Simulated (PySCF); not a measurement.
**What a change does: excited-state calculation on C2H7NOSi**

System: C2H7NOSi.
Method of run A: TDDFT mPW1PW91/def2-SVPD, vertical, gas phase, core orbitals frozen in the response (PySCF 2.14.0).

The geometry comes from this level: GFN2-xTB. Text and figures count atoms from 1; the logs count them from 0 in places.

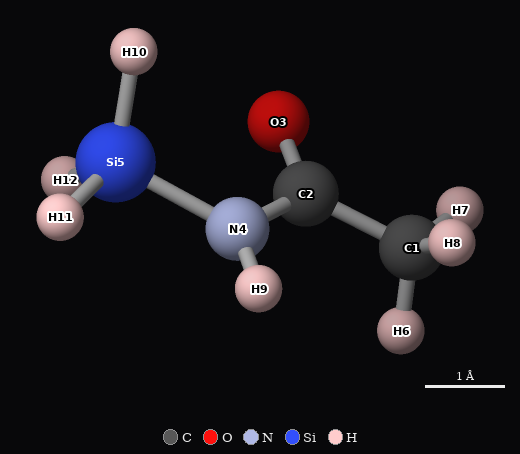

**Figure 1.** The input geometry (ball-and-stick view, seen at a tilt; atoms are numbered from 1 in the order of the input). Bond lengths as drawn: C–C 1.51 Å, C–H 1.09 Å, C–N 1.35 Å, C–O 1.22 Å, H–N 1.01 Å, H–Si 1.46 to 1.47 Å and N–Si 1.76 Å.

**Input file, run A**
```
{"job": {"kind": "uv", "xc": "mPW1PW91", "basis": "def2-SVPD", "nstates": 25, "ntriplets": 0, "tda": false}, "charge": 0, "multiplicity": 1}
C      1.966906     0.275403     0.274103
C      0.467910     0.336990     0.428341
O     -0.107025     1.023300     1.251119
N     -0.270668    -0.416505    -0.409946
Si    -2.004391    -0.253604    -0.165780
H      2.247231     0.632363    -0.715677
H      2.439170     0.898382     1.028296
H      2.310584    -0.751587     0.382894
H      0.187550    -0.989223    -1.099385
H     -2.336064    -0.726166     1.171049
H     -2.516663    -1.158374    -1.200524
H     -2.383342     1.128336    -0.426388
```

The first line tells a small driver script what to run in PySCF; the rest is the geometry in Å.

Launched with:
```bash
OMP_NUM_THREADS=1 python <driver script> task.json out
```

Hardware: 1 CPU thread, shared host.

**Output (run A)**
```
coarse grid: 10288 points
cycle   1  E = -499.4561430842  dE =  5.829e-01  |g| = 7.965e-01  |ddm| = 4.471e+00
cycle   2  E = -499.0027660090  dE =  4.534e-01  |g| = 1.681e+00  |ddm| = 2.820e+00
cycle   3  E = -499.5797302754  dE = -5.770e-01  |g| = 2.024e-01  |ddm| = 2.224e+00
cycle   4  E = -499.5874393518  dE = -7.709e-03  |g| = 8.148e-02  |ddm| = 3.006e-01
cycle   5  E = -499.5887611925  dE = -1.322e-03  |g| = 1.939e-02  |ddm| = 1.013e-01
cycle   6  E = -499.5888486597  dE = -8.747e-05  |g| = 3.526e-03  |ddm| = 2.898e-02
cycle   7  E = -499.5888515778  dE = -2.918e-06  |g| = 5.881e-04  |ddm| = 6.007e-03
final grid: 94152 points
cycle   8  E = -499.6560355320  dE = -1.405e-05  |g| = 7.690e-03  |ddm| = 9.093e-02
cycle   9  E = -499.6560026478  dE =  3.288e-05  |g| = 1.502e-02  |ddm| = 2.130e-02
cycle  10  E = -499.6560471810  dE = -4.453e-05  |g| = 1.175e-03  |ddm| = 1.359e-02
cycle  11  E = -499.6560474966  dE = -3.156e-07  |g| = 9.055e-05  |ddm| = 1.627e-03
cycle  12  E = -499.6560474986  dE = -2.011e-09  |g| = 5.138e-05  |ddm| = 2.876e-04
cycle  13  E = -499.6560474992  dE = -5.849e-10  |g| = 1.847e-05  |ddm| = 8.833e-05
converged SCF energy = -499.6560474992

Static polarisability (au): isotropic 61.580, principal 49.951 61.141 73.649

Singlet excitations
state   eV       nm        f      main configurations
  1   5.7690    214.9   0.00037   H->L+1 0.97
  2   6.7793    182.9   0.01493   H->L 0.89, H-1->L+1 0.09
  3   6.8689    180.5   0.00049   H-1->L 0.97
  4   7.1941    172.3   0.12272   H-1->L+1 0.74, H->L 0.09
  5   7.7463    160.1   0.06920   H->L+2 0.87
  6   7.7655    159.7   0.00293   H-1->L+2 0.88
  7   7.7919    159.1   0.00160   H->L+3 0.88
  8   7.9428    156.1   0.01707   H-1->L+3 0.72, H-1->L+4 0.18
  9   8.3065    149.3   0.02045   H->L+4 0.76
 10   8.3212    149.0   0.00291   H-1->L+4 0.72, H-1->L+3 0.16
 11   8.5852    144.4   0.00212   H->L+5 0.91
 12   8.6093    144.0   0.06458   H-2->L 0.50, H->L+6 0.38
 13   8.6505    143.3   0.03669   H->L+6 0.54, H-2->L 0.35
 14   8.7398    141.9   0.00100   H-2->L+1 0.48, H-3->L 0.36
 15   8.8079    140.8   0.02151   H-3->L 0.47, H-2->L+1 0.40
 16   8.8277    140.4   0.00525   H-1->L+5 0.89
 17   8.8702    139.8   0.01681   H-1->L+6 0.88
 18   9.1215    135.9   0.11506   H-3->L+1 0.76
 19   9.1394    135.7   0.07195   H->L+7 0.92
 20   9.2484    134.1   0.00564   H->L+8 0.92
 21   9.3624    132.4   0.03120   H-4->L+1 0.42, H-2->L+2 0.39
 22   9.3653    132.4   0.03374   H-2->L+2 0.45, H-4->L+1 0.37
 23   9.4065    131.8   0.00249   H-1->L+7 0.89
 24   9.4180    131.6   0.01807   H->L+9 0.89
 25   9.4958    130.6   0.05239   H-3->L+2 0.89
```

For run B the input was changed thus:
```diff
-"xc": "mPW1PW91"
-"basis": "def2-SVPD"
+"xc": "PBE0"
+"basis": "MINI"
+"scf": {"damp": 0.1
+"guess": "huckel"}
```

How does run B compare with run A?

The total energies belong to different models, so their difference says nothing on which is more stable or more accurate. The HOMO goes from −7.74 to −8.46 eV. The LUMO goes from 0.16 to −0.55 eV. The dipole moment goes from 3.44 to 3.18 D. The lowest excitation goes from 5.77 to 5.36 eV. The strongest computed line goes from 7.19 to 8.54 eV (the strongest in each run, whichever transition that is). The functional changes from mPW1PW91 to PBE0. The SCF takes 19 iterations against 13. The basis functions go from 163 to 36.

**Output (run B)**
```
damping 0.10 in the first 6 cycles
final grid: 94152 points
cycle   1  E = -491.2715936335  dE =  2.923e+00  |g| = 3.568e+00  |ddm| = 9.443e+00
cycle   2  E = -490.5911200942  dE =  6.805e-01  |g| = 3.031e+00  |ddm| = 1.312e+01
cycle   3  E = -467.9064193400  dE =  2.268e+01  |g| = 5.505e+00  |ddm| = 2.178e+01
cycle   4  E = -472.5610503291  dE = -4.655e+00  |g| = 2.532e+00  |ddm| = 2.646e+01
cycle   5  E = -468.1775046705  dE =  4.384e+00  |g| = 3.996e+00  |ddm| = 2.645e+01
cycle   6  E = -471.4609185634  dE = -3.283e+00  |g| = 2.915e+00  |ddm| = 2.637e+01
cycle   7  E = -466.8957061567  dE =  4.565e+00  |g| = 3.412e+00  |ddm| = 2.620e+01
cycle   8  E = -495.3513977798  dE = -2.846e+01  |g| = 1.807e+00  |ddm| = 1.927e+01
cycle   9  E = -496.1111549865  dE = -7.598e-01  |g| = 7.258e-01  |ddm| = 3.535e+00
cycle  10  E = -496.2647601628  dE = -1.536e-01  |g| = 3.391e-01  |ddm| = 1.474e+00
cycle  11  E = -496.2779386711  dE = -1.318e-02  |g| = 2.556e-01  |ddm| = 3.737e-01
cycle  12  E = -496.2802746546  dE = -2.336e-03  |g| = 2.416e-01  |ddm| = 2.701e-02
cycle  13  E = -496.2996904811  dE = -1.942e-02  |g| = 7.298e-02  |ddm| = 3.846e-01
cycle  14  E = -496.3012748254  dE = -1.584e-03  |g| = 2.660e-02  |ddm| = 9.607e-02
cycle  15  E = -496.3015403198  dE = -2.655e-04  |g| = 3.375e-03  |ddm| = 5.509e-02
cycle  16  E = -496.3015438884  dE = -3.569e-06  |g| = 4.774e-04  |ddm| = 6.868e-03
cycle  17  E = -496.3015439571  dE = -6.875e-08  |g| = 6.471e-05  |ddm| = 8.581e-04
cycle  18  E = -496.3015439584  dE = -1.231e-09  |g| = 1.207e-05  |ddm| = 1.032e-04
cycle  19  E = -496.3015439584  dE = -4.525e-11  |g| = 1.338e-06  |ddm| = 2.210e-05
converged SCF energy = -496.3015439584

Static polarisability (au): isotropic 36.973, principal 26.631 38.188 46.099

Singlet excitations
state   eV       nm        f      main configurations
  1   5.3586    231.4   0.00077   H->L 0.99
  2   7.5517    164.2   0.01650   H-1->L 0.54, H->L+1 0.41
  3   8.0060    154.9   0.00023   H-1->L+1 0.98
  4   8.5449    145.1   0.26260   H->L+1 0.56, H-1->L 0.34
  5   9.2622    133.9   0.00802   H-2->L 0.64, H-4->L 0.32
  6   9.9454    124.7   0.08404   H->L+2 0.44, H-3->L 0.30, H-4->L 0.15
  7   9.9566    124.5   0.02616   H-4->L 0.51, H-2->L 0.21, H->L+2 0.13
  8  10.2267    121.2   0.00907   H-1->L+2 0.91
  9  10.2522    120.9   0.04567   H-3->L 0.46, H->L+2 0.35
 10  10.6796    116.1   0.00044   H-6->L 0.85, H-3->L+1 0.08
 11  10.7336    115.5   0.00004   H->L+3 0.91
 12  10.8194    114.6   0.00083   H-1->L+3 0.87
 13  10.8896    113.9   0.01850   H-3->L+1 0.81
 14  10.9128    113.6   0.03471   H-2->L+1 0.85
 15  11.1950    110.7   0.10093   H-5->L 0.80
 16  11.2175    110.5   0.00577   H->L+4 0.96
 17  11.5889    107.0   0.02856   H-1->L+4 0.62, H-4->L+1 0.30
 18  11.9290    103.9   0.05484   H-4->L+1 0.57, H-1->L+4 0.20, H-6->L+1 0.17
 19  12.1174    102.3   0.00763   H-7->L 0.96
 20  12.2830    100.9   0.01603   H-5->L+1 0.93
 21  12.4141     99.9   0.00017   H-1->L+5 0.92
 22  12.6642     97.9   0.02263   H->L+5 0.69, H-6->L+1 0.15, H-8->L 0.08
 23  12.9687     95.6   0.24241   H-6->L+1 0.43, H-2->L+2 0.21, H->L+5 0.10
 24  13.0640     94.9   0.23077   H-2->L+2 0.66, H-6->L+1 0.16
 25  13.1228     94.5   0.00555   H-8->L 0.59, H->L+6 0.28
```

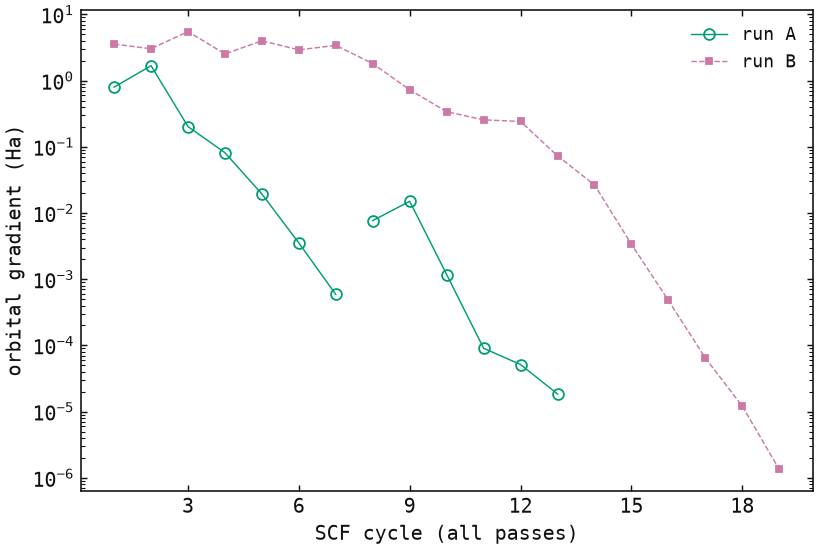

**Figure 2.** Convergence of the two runs: orbital gradient against the SCF cycle. A break in a curve parts two SCF passes (coarse and final grid). Run A takes 13 cycles in all, and run B takes 19.

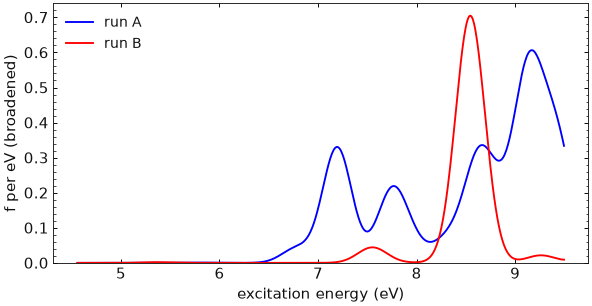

**Figure 3.** Absorption of the two runs from their computed states, each broadened by a Gaussian of 0.35 eV full width; the range ends where the shorter list of states ends.

**The two runs side by side**

| quantity | run A | run B |
| --- | --- | --- |
| outcome | converged | converged |
| total energy (hartree) | −499.656047 | −496.301544 |
| HOMO (eV) | −7.74 | −8.46 |
| LUMO (eV) | 0.16 | −0.55 |
| dipole moment (D) | 3.44 | 3.18 |
| lowest excitation (eV) | 5.77 | 5.36 |
| SCF iterations | 13 | 19 |
| strongest computed line (eV) | 7.19 | 8.54 |
| basis functions | 163 | 36 |
| wall time (shared host) | 44 s | 20 s |

Hardware used for the timed runs behind this: one thread of Intel Xeon at 2.5 GHz. The machines were shared with other jobs.
